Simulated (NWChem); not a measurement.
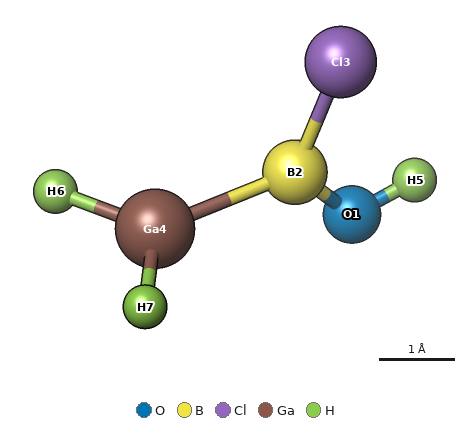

**Figure 1.** The input geometry (ball-and-stick view, seen at a tilt; atoms are numbered from 1 in the order of the input). Sticks mark near contacts. Bond lengths as drawn: B–Cl 1.79 Å, B–Ga 2.09 Å, B–O 1.34 Å, Ga–H 1.57 Å and H–O 0.97 Å.

GaBH3ClO: energy and gradient calculation

- system: GaBH3ClO, SMILES O[B](Cl)[GaH2]
- method: SVWN5/6-31G*, RKS (NWChem 7.3.0)

The geometry comes from this level: PBE0-D4/def2-TZVP.

**The input**
```python
from ase.io import read
from ase.calculators.nwchem import NWChem

mol = read('nw.xyz')

calc = NWChem(
    label='nw',
    theory='dft',
    memory='2200 mb',
    basis='6-31G*',
    basispar='spherical bse',
    dft={'xc': 'slater vwn_5', 'mult': '1', 'grid': 'xfine', 'convergence': 'energy 1e-08', 'iterations': '100', 'mulliken': None},
)
mol.calc = calc

forces = mol.get_forces()
e = mol.get_potential_energy()
print(f"E = {e:.6f} eV")
print("forces (eV/A):")
for s, f in zip(mol.symbols, forces):
    print(f"{s:2s} {f[0]:10.5f} {f[1]:10.5f} {f[2]:10.5f}")
print("dipole (e A):", mol.get_dipole_moment().round(4))
```

**File nw.xyz**
```
7
BClGaH3O
O     -0.845500    -1.229100     0.927100
B     -0.031900    -0.664900     0.017900
Cl     0.899000    -1.736200    -1.070500
Ga     0.202400     1.406200    -0.190800
H     -0.850900    -2.194300     0.905900
H     -0.691300     2.232500    -1.186100
H      1.318000     2.185900     0.596500
```

**File nw.nwi**
```
title "nw"

permanent_dir nw

scratch_dir nw

start nw

geometry units angstrom nocenter noautosym noautoz
  O  -8.4550000000000003e-01 -1.2291000000000001e+00 9.2710000000000004e-01
  B  -3.1899999999999998e-02 -6.6490000000000005e-01 1.7899999999999999e-02
  Cl 8.9900000000000002e-01 -1.7362000000000000e+00 -1.0705000000000000e+00
  Ga 2.0240000000000000e-01 1.4061999999999999e+00 -1.9080000000000000e-01
  H  -8.5089999999999999e-01 -2.1943000000000001e+00 9.0590000000000004e-01
  H  -6.9130000000000003e-01 2.2324999999999999e+00 -1.1860999999999999e+00
  H  1.3180000000000001e+00 2.1859000000000002e+00 5.9650000000000003e-01
end

memory 2200 mb

basis spherical bse noprint
   * library 6-31G*
end

dft
  xc slater vwn_5
  mult 1
  grid xfine
  convergence energy 1e-08
  iterations 100
  mulliken
end

task dft gradient
```

Hardware: 1 thread of Intel Xeon (Granite Rapids), 32 GiB of memory available, shared host.

Command:
```bash
export ASE_NWCHEM_COMMAND="nwchem PREFIX.nwi > PREFIX.nwo"
python run.py
```

**Output**
```
E = -67521.002055 eV
forces (eV/A):
O     0.03893    1.06233   -0.01466
B     0.02185    0.18234   -0.01944
Cl   -0.03672    0.09446    0.04479
Ga   -0.07477   -0.52451    0.07143
H     0.02756   -0.91778   -0.05728
H    -0.03075    0.05302   -0.04978
H     0.05394    0.05009    0.02489
dipole (e A): [-0.1439 -0.2943  0.1553]
```

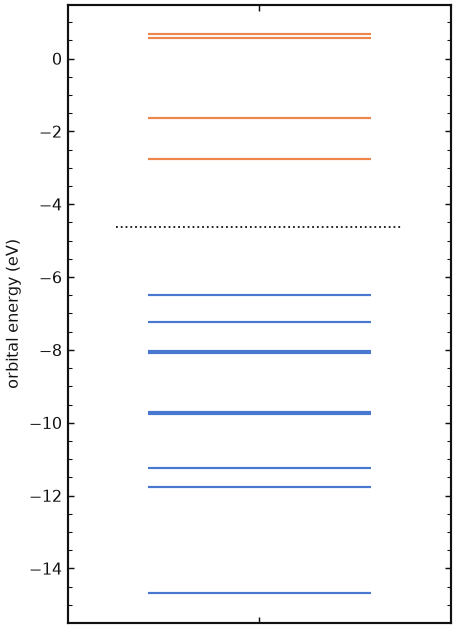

**Figure 2.** Orbital energies near the frontier; the dotted line parts filled from empty levels, and levels within 0.02 eV of each other stand side by side. Highest filled −6.48 eV, lowest empty −2.75 eV, 3.73 eV apart.

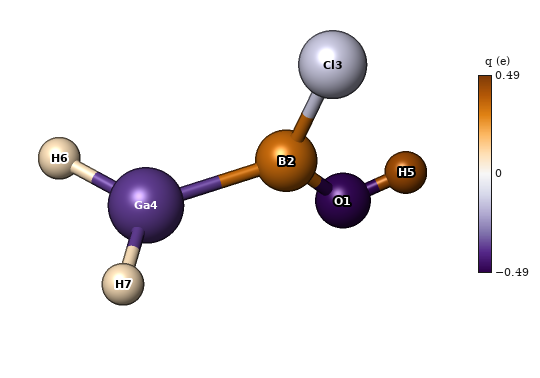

**Figure 3.** Mulliken charges, as the colour of each atom (ball-and-stick view, seen at a tilt; atoms are numbered from 1 in the order of the input; Mulliken charges depend strongly on the basis). By element: O −0.47, B +0.35, Cl −0.13, Ga −0.36 and H +0.09 to +0.43 e.

**Summary**

| quantity | value |
| --- | --- |
| outcome | converged |
| total energy | −2481.351078 hartree |
| basis functions | 84 |
| largest force | 1.063 eV/Å |
| HOMO | −6.48 eV |
| LUMO | −2.75 eV |
| dipole moment | 1.74 D |
| wall time | 26 s |
| peak memory | 0.13 GiB |
